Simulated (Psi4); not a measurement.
**Single-point calculation, with input and output: CuNH₂**

- system: CuNH₂, multiplicity 3, SMILES [NH2][Cu]
- method: wB97M-V/aug-cc-pVDZ, UKS (Psi4 1.11)

The run did not end well. The geometry is that of the parent species in another charge or spin state. The geometry comes from this level: PBE0-D4/def2-TZVP.

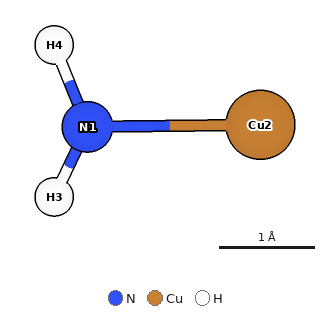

Fig. 1: The structure (ball-and-stick view, seen on its broad side; atoms are numbered from 1 in the order of the input). Sticks mark near contacts. Bond lengths as drawn: Cu–N 1.83 Å and H–N 1.02 Å.

Input (input.dat)
```
memory 1600 MB

molecule {
  0 3
  N     -0.277300     0.250900     0.117500
  Cu     1.383600    -0.301600     0.652600
  H     -0.862400    -0.581500     0.055500
  H     -0.188400     0.571900    -0.845900
  units angstrom
  symmetry c1
  no_reorient
  no_com
}

set globals {
  basis                aug-cc-pVDZ
  reference            uks
  puream               true
  e_convergence        1e-09
  d_convergence        1e-08
  scf_type             pk
  dft_radial_points    99
  dft_spherical_points 590
  maxiter              200
}

e, wfn = energy('wb97m-v', return_wfn=True)
```

Machine: 1 thread of Intel Xeon @ 2.50GHz (Skylake/Cascade Lake), 160 GiB of memory available, shared host.

Run as:
```bash
psi4 -i input.dat -o output.dat -n 1
```

Log
```
Psi4 1.11 release

   => Loading Basis Set <=

    Name: AUG-CC-PVDZ
    Role: ORBITAL
    Keyword: BASIS

         ---------------------------------------------------------
                                   SCF
                              UKS Reference
                        1 Threads,   1525 MiB Core
         ---------------------------------------------------------

  ==> Geometry <==

    Molecular point group: c1
    Full point group: C1

    Geometry (in Angstrom), charge = 0, multiplicity = 3:

       Center              X                  Y                   Z               Mass
    ------------   -----------------  -----------------  -----------------  -----------------
         N           -0.277300000000     0.250900000000     0.117500000000    14.003074004430
         CU           1.383600000000    -0.301600000000     0.652600000000    62.929597720000
         H           -0.862400000000    -0.581500000000     0.055500000000     1.007825032230
         H           -0.188400000000     0.571900000000    -0.845900000000     1.007825032230

  Running in c1 symmetry.

  Rotational constants: A =      6.28529  B =      0.10810  C =      0.10805 [cm^-1]
  Rotational constants: A = 188428.20459  B =   3240.62002  C =   3239.22599 [MHz]
  Nuclear repulsion =   79.397725323578655

  Charge       = 0
  Multiplicity = 3
  Electrons    = 38
  Nalpha       = 20
  Nbeta        = 18

  ==> Algorithm <==

  SCF Algorithm Type is PK.
  DIIS enabled.
  MOM disabled.
  Fractional occupation disabled.
  Guess Type is SAD.
  Energy threshold   = 1.00e-09
  Density threshold  = 1.00e-08
  Integral threshold = 1.00e-12

  ==> Primary Basis <==

  Basis Set: AUG-CC-PVDZ
    Blend: AUG-CC-PVDZ
    Number of shells: 38
    Number of basis functions: 100
    Number of Cartesian functions: 112
    Spherical Harmonics?: true
    Max angular momentum: 3

  ==> DFT Potential <==

   => LibXC <=

    Version 7.1.2

   => Composite Functional: WB97M-V <=

    wB97M-V Hyb-GGA Exchange-Correlation Functional

    Deriv               =              1
    GGA                 =           TRUE
    Meta                =           TRUE

    Exchange Hybrid     =           TRUE
    MP2 Hybrid          =          FALSE

   => Exchange-Correlation Functionals <=

    1.0000   wB97M-V exchange-correlation functional

   => Exact (HF) Exchange <=

    0.8500            HF,LR [omega = 0.3000]
    0.1500               HF

   => LibXC Density Thresholds  <==

    XC_HYB_MGGA_XC_WB97M_V:  1.00E-13

   => VV10 Non-Local Parameters <=

    VV10 B              =     6.0000E+00
    VV10 C              =     1.0000E-02

   => Molecular Quadrature <=

    Radial Scheme          =       TREUTLER
    Pruning Scheme         =           NONE
    Nuclear Scheme         =       TREUTLER

    Blocking Scheme        =         OCTREE
    BS radius alpha        =              1
    Pruning alpha          =              1
    Radial Points          =             99
    Spherical Points       =            590
    Total Points           =         226760
    Total Blocks           =           1717
    Max Points             =            256
    Max Functions          =            100
    Weights Tolerance      =       1.00E-15

  ==> Integral Setup <==

  Using in-core PK algorithm.
   Calculation information:
      Number of atoms:                   4
      Number of AO shells:              38
      Number of primitives:            217
      Number of atomic orbitals:       112
      Number of basis functions:       100

      Integral cutoff                 1.00e-12
      Number of threads:                 1

  Performing in-core PK
  Using 38261325 doubles for integral storage.
  We computed 274909 shell quartets total.
  Whereas there are 274911 unique shell quartets.

  Computing range-separated integrals for PK
  We computed 274909 wK shell quartets total.
  Whereas there are 274911 wK unique shell quartets.

  ==> DiskJK: Disk-Based J/K Matrices <==

    J tasked:                  Yes
    K tasked:                  Yes
    wK tasked:                 Yes
    Omega:               3.000E-01
    Memory [MiB]:              762
    Schwarz Cutoff:          1E-12

  Cached 20.0% of DFT collocation blocks in 0.314 [GiB].

  Minimum eigenvalue in the overlap matrix is 5.4119711433E-04.
  Reciprocal condition number of the overlap matrix is 6.8129868113E-05.
    Using symmetric orthogonalization.

  ==> Pre-Iterations <==

  SCF Guess: Superposition of Atomic Densities via on-the-fly atomic UHF (no occupation information).

   -------------------------
    Irrep   Nso     Nmo
   -------------------------
     A        100     100
   -------------------------
    Total     100     100
   -------------------------

  ==> Iterations <==

                        Total Energy        Delta E     RMS |[F,P]|

   @UKS iter SAD: -1693.35663043708701   -1.69336e+03   0.00000e+00
   @UKS iter   1: -1693.01138796027431    3.45242e-01   4.13542e-02 DIIS/ADIIS
   @UKS iter   2: -1651.24009914573639    4.17713e+01   8.42834e-02 DIIS/ADIIS
   @UKS iter   3: -1695.81514086607285   -4.45750e+01   1.84727e-02 DIIS/ADIIS
   @UKS iter   4: -1696.20193209981858   -3.86791e-01   6.56626e-03 DIIS/ADIIS
   @UKS iter   5: -1696.30336859721388   -1.01436e-01   8.81452e-04 DIIS/ADIIS
   @UKS iter   6: -1696.30738753806236   -4.01894e-03   7.04025e-04 DIIS/ADIIS
   @UKS iter   7: -1696.31005704453173   -2.66951e-03   1.71525e-04 DIIS/ADIIS
   @UKS iter   8: -1696.31170478985064   -1.64775e-03   3.24698e-04 DIIS/ADIIS
   @UKS iter   9: -1696.31279834866814   -1.09356e-03   1.69186e-04 DIIS/ADIIS
   @UKS iter  10: -1696.31391783049821   -1.11948e-03   7.93456e-05 DIIS
   @UKS iter  11: -1696.31438144068898   -4.63610e-04   6.83788e-05 DIIS
   @UKS iter  12: -1696.31532715063850   -9.45710e-04   5.86721e-05 DIIS
   @UKS iter  13: -1696.31587838763357   -5.51237e-04   4.72823e-05 DIIS
   @UKS iter  14: -1696.31662538079013   -7.46993e-04   5.94052e-05 DIIS
   @UKS iter  15: -1696.31675965958766   -1.34279e-04   4.11089e-05 DIIS
   @UKS iter  16: -1696.31698402806637   -2.24368e-04   9.17398e-05 DIIS
   @UKS iter  17: -1696.31701022895345   -2.62009e-05   3.80603e-05 DIIS
   @UKS iter  18: -1696.31702257227630   -1.23433e-05   1.41745e-05 DIIS
   @UKS iter  19: -1696.31702515867687   -2.58640e-06   2.16591e-05 DIIS
   @UKS iter  20: -1696.31702635893407   -1.20026e-06   9.23143e-06 DIIS
   @UKS iter  21: -1696.31702672547840   -3.66544e-07   1.87825e-06 DIIS
   @UKS iter  22: -1696.31702683406843   -1.08590e-07   2.05313e-06 DIIS
   @UKS iter  23: -1696.31702685720779   -2.31394e-08   4.28183e-06 DIIS
   @UKS iter  24: -1696.31702691694932   -5.97415e-08   8.74746e-07 DIIS
   @UKS iter  25: -1696.31702692071599   -3.76667e-09   2.65485e-07 DIIS
```

Outcome

| quantity | value |
| --- | --- |
| outcome | stopped at the time limit |
| wall time | 7.3 min |
| peak memory | 1.8 GiB |

The run was cut off by its time limit, so the output is incomplete.
